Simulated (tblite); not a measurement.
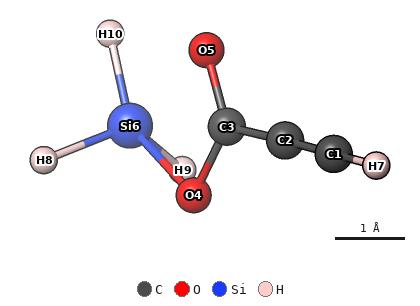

*The input geometry (ball-and-stick view, seen at a tilt; atoms are numbered from 1 in the order of the input).*

Run report: C$_{3}$H$_{4}$O$_{2}$Si, saddle-point search

- system: C$_{3}$H$_{4}$O$_{2}$Si, SMILES C#CC(=O)O[SiH3]
- method: GFN2-xTB saddle search (eigenvector following) and harmonic vibrations, gas phase (tblite 0.8.0)

### The input
```
{"job": {"xc": "GFN2-xTB", "basis": "xTB", "kind": "saddle"}, "charge": 0, "multiplicity": 1}
C      3.029145    -0.383653    -0.008367
C      1.849693    -0.160828    -0.003844
C      0.436775     0.071082     0.001218
O     -0.356261    -0.916863    -0.010727
O     -0.069414     1.202275     0.015799
Si    -1.912848     0.135803     0.002322
H      4.062487    -0.575642    -0.012048
H     -2.269470    -0.410144     1.305660
H     -2.307344    -0.458304    -1.270006
H     -2.462764     1.496272    -0.020006
```

The first line tells a small driver script what to run in tblite; the rest is the geometry in Å.

Hardware: 1 CPU thread, shared host.

Launch command:
```bash
OMP_NUM_THREADS=1 python <driver script> task.json out
```

### Log
```
step      E/eV     max force
  0    -497.53174   0.0545
  1    -497.53348   0.0474
  2    -497.53936   0.1980
  3    -497.53695   0.0631
  4    -497.54183   0.1085
  5    -497.54788   0.1163
  6    -497.55433   0.0877
  7    -497.56391   0.1573
  8    -497.55739   0.0687
  9    -497.56228   0.0741
 10    -497.56679   0.0769
 11    -497.57059   0.0644
 12    -497.57613   0.0867
 13    -497.58127   0.0894
 14    -497.58471   0.0656
 15    -497.58632   0.0885
 16    -497.58657   0.0014
lowest wavenumbers (cm-1): -330.6 103.4 122.7 192.2 271.2 339.5
```

### Trajectory as extended XYZ (Å, eV, eV/Å), 10 of the 12 frames kept, from step=0 to step=16
```
10
Properties=species:S:1:pos:R:3:forces:R:3 step=0 energy=-497.53174
C     3.0291   -0.3837   -0.0084   -0.0310   0.0070   0.0010
C     1.8497   -0.1608   -0.0038    0.0150  -0.0010   0.0020
C     0.4368    0.0711    0.0012   -0.0010  -0.0250   0.0000
O    -0.3563   -0.9169   -0.0107    0.0330  -0.0420  -0.0110
O    -0.0694    1.2023    0.0158   -0.0100  -0.0240   0.0080
Si   -1.9128    0.1358    0.0023    0.0080   0.0320   0.0000
H     4.0625   -0.5756   -0.0120   -0.0100   0.0180   0.0000
H    -2.2695   -0.4101    1.3057    0.0080   0.0030  -0.0140
H    -2.3073   -0.4583   -1.2700    0.0020  -0.0010   0.0210
H    -2.4628    1.4963   -0.0200   -0.0130   0.0330  -0.0070
10
Properties=species:S:1:pos:R:3:forces:R:3 step=1 energy=-497.53348
C     3.0334   -0.3752   -0.0074   -0.0340   0.0060   0.0010
C     1.8485   -0.1832   -0.0013    0.0370  -0.0070   0.0000
C     0.4374    0.0568    0.0043   -0.0170   0.0090   0.0030
O    -0.3698   -0.9208   -0.0380    0.0130   0.0330  -0.0170
O    -0.0494    1.1949    0.0473    0.0090  -0.0410   0.0220
Si   -1.9167    0.1362   -0.0018   -0.0050   0.0000  -0.0120
H     4.0704   -0.5454   -0.0123   -0.0090   0.0020   0.0000
H    -2.2714   -0.3996    1.3049    0.0120   0.0080   0.0030
H    -2.3420   -0.4716   -1.2579   -0.0100  -0.0040   0.0130
H    -2.4405    1.5079   -0.0379    0.0040  -0.0060  -0.0130
10
Properties=species:S:1:pos:R:3:forces:R:3 step=2 energy=-497.53936
C     3.0326   -0.3743   -0.0056    0.0320  -0.0040   0.0010
C     1.8484   -0.1830    0.0029   -0.0510   0.0090   0.0030
C     0.4370    0.0548    0.0111   -0.0860   0.0370   0.0060
O    -0.3689   -0.9216   -0.0917    0.0520   0.1750  -0.0210
O    -0.0520    1.1906    0.1116    0.0400  -0.1920   0.0270
Si   -1.9155    0.1381   -0.0110   -0.0140  -0.0300  -0.0170
H     4.0694   -0.5436   -0.0127    0.0070  -0.0010   0.0000
H    -2.2378   -0.3746    1.3129    0.0230   0.0180  -0.0110
H    -2.3749   -0.4952   -1.2448   -0.0170  -0.0070   0.0380
H    -2.4382    1.5089   -0.0728    0.0150  -0.0040  -0.0260
10
Properties=species:S:1:pos:R:3:forces:R:3 step=5 energy=-497.54788
C     3.0316   -0.3723   -0.0042    0.0000   0.0010   0.0020
C     1.8472   -0.1797    0.0072   -0.0090   0.0020   0.0060
C     0.4346    0.0490    0.0167   -0.0450   0.0170   0.0040
O    -0.3650   -0.9225   -0.1366    0.0300   0.0870  -0.0400
O    -0.0644    1.1755    0.1645    0.0180  -0.1070   0.0420
Si   -1.9115    0.1448   -0.0184   -0.0080  -0.0100  -0.0090
H     4.0686   -0.5412   -0.0133    0.0000   0.0030   0.0010
H    -2.2079   -0.3546    1.3149    0.0260   0.0220  -0.0020
H    -2.4005   -0.5136   -1.2276   -0.0240  -0.0150   0.0300
H    -2.4328    1.5145   -0.1033    0.0130  -0.0010  -0.0330
10
Properties=species:S:1:pos:R:3:forces:R:3 step=7 energy=-497.56391
C     3.0291   -0.3688   -0.0031    0.0010   0.0040   0.0040
C     1.8456   -0.1717    0.0185   -0.0160   0.0010   0.0070
C     0.4306    0.0377    0.0274   -0.0660   0.0170   0.0020
O    -0.3546   -0.9255   -0.2100    0.0470   0.1230  -0.0330
O    -0.0900    1.1454    0.2519    0.0290  -0.1530   0.0220
Si   -1.9037    0.1591   -0.0287   -0.0150  -0.0120  -0.0100
H     4.0662   -0.5370   -0.0194    0.0000   0.0090   0.0040
H    -2.1639   -0.3223    1.3166    0.0250   0.0180  -0.0030
H    -2.4378   -0.5430   -1.1961   -0.0280  -0.0090   0.0440
H    -2.4213    1.5262   -0.1571    0.0240   0.0010  -0.0360
10
Properties=species:S:1:pos:R:3:forces:R:3 step=8 energy=-497.55739
C     3.0293   -0.3718   -0.0057   -0.0030   0.0050   0.0040
C     1.8465   -0.1704    0.0171   -0.0020  -0.0010   0.0040
C     0.4322    0.0445    0.0272   -0.0170  -0.0030   0.0020
O    -0.3556   -0.9234   -0.1775    0.0130   0.0250  -0.0500
O    -0.0837    1.1578    0.2211   -0.0030  -0.0510   0.0460
Si   -1.9061    0.1539   -0.0249    0.0000   0.0050  -0.0060
H     4.0657   -0.5438   -0.0232    0.0000   0.0090   0.0040
H    -2.1833   -0.3348    1.3148    0.0300   0.0200   0.0020
H    -2.4162   -0.5324   -1.2103   -0.0330  -0.0170   0.0270
H    -2.4287    1.5204   -0.1387    0.0140   0.0070  -0.0330
10
Properties=species:S:1:pos:R:3:forces:R:3 step=10 energy=-497.56679
C     3.0275   -0.3685   -0.0076   -0.0040   0.0060   0.0050
C     1.8453   -0.1654    0.0286   -0.0020  -0.0030   0.0030
C     0.4293    0.0350    0.0384   -0.0270  -0.0030  -0.0030
O    -0.3474   -0.9271   -0.2173    0.0210   0.0410  -0.0440
O    -0.1021    1.1350    0.2766    0.0050  -0.0710   0.0290
Si   -1.9008    0.1647   -0.0307   -0.0050   0.0030  -0.0060
H     4.0641   -0.5388   -0.0347    0.0000   0.0140   0.0090
H    -2.1637   -0.3158    1.3134    0.0250   0.0150   0.0030
H    -2.4346   -0.5492   -1.1908   -0.0330  -0.0110   0.0320
H    -2.4175    1.5301   -0.1760    0.0200   0.0070  -0.0290
10
Properties=species:S:1:pos:R:3:forces:R:3 step=13 energy=-497.58127
C     3.0278   -0.3518   -0.0006    0.0010   0.0050   0.0060
C     1.8418   -0.1728    0.0382   -0.0110  -0.0070  -0.0020
C     0.4225   -0.0025    0.0363   -0.0420  -0.0030  -0.0120
O    -0.3372   -0.9443   -0.3066    0.0330   0.0700  -0.0090
O    -0.1317    1.0733    0.3508    0.0280  -0.0830  -0.0180
Si   -1.8930    0.1921   -0.0338   -0.0250  -0.0110  -0.0100
H     4.0676   -0.5005   -0.0283    0.0010   0.0130   0.0130
H    -2.1279   -0.2873    1.3141    0.0040   0.0020   0.0030
H    -2.4951   -0.5679   -1.1333   -0.0050   0.0160   0.0420
H    -2.3749    1.5617   -0.2369    0.0150  -0.0010  -0.0130
10
Properties=species:S:1:pos:R:3:forces:R:3 step=14 energy=-497.58471
C     3.0302   -0.3444    0.0113   -0.0540   0.0100   0.0040
C     1.8404   -0.1832    0.0259    0.0640  -0.0140  -0.0040
C     0.4208   -0.0176    0.0142   -0.0150  -0.0030  -0.0070
O    -0.3394   -0.9497   -0.3454    0.0110   0.0210  -0.0110
O    -0.1326    1.0541    0.3474    0.0090  -0.0330  -0.0050
Si   -1.8933    0.2002   -0.0296   -0.0150  -0.0080  -0.0110
H     4.0724   -0.4806    0.0025   -0.0150   0.0100   0.0080
H    -2.1080   -0.2846    1.3198    0.0030   0.0030  -0.0020
H    -2.5289   -0.5669   -1.1053    0.0060   0.0160   0.0350
H    -2.3616    1.5727   -0.2407    0.0060  -0.0020  -0.0070
10
Properties=species:S:1:pos:R:3:forces:R:3 step=16 energy=-497.58657
C     3.0310   -0.3337    0.0264   -0.0010   0.0010   0.0000
C     1.8388   -0.1985    0.0072    0.0010  -0.0010   0.0000
C     0.4187   -0.0387   -0.0151    0.0000   0.0000   0.0000
O    -0.3434   -0.9556   -0.4005    0.0000   0.0000   0.0000
O    -0.1324    1.0261    0.3493    0.0000   0.0000   0.0000
Si   -1.8922    0.2108   -0.0234    0.0000   0.0000   0.0000
H     4.0750   -0.4517    0.0432    0.0000   0.0000   0.0000
H    -2.0841   -0.2795    1.3272    0.0000   0.0000   0.0000
H    -2.5704   -0.5657   -1.0639    0.0000   0.0000   0.0000
H    -2.3410    1.5865   -0.2504    0.0000   0.0000   0.0000
```

### Results in brief

```csv
quantity,value
outcome,converged
total energy,−497.5866 eV
point group,Cs
wall time,2 s
peak memory,0.25 GiB
```

Hardware used: one thread of Arm Neoverse V1. The machine was shared with other jobs.
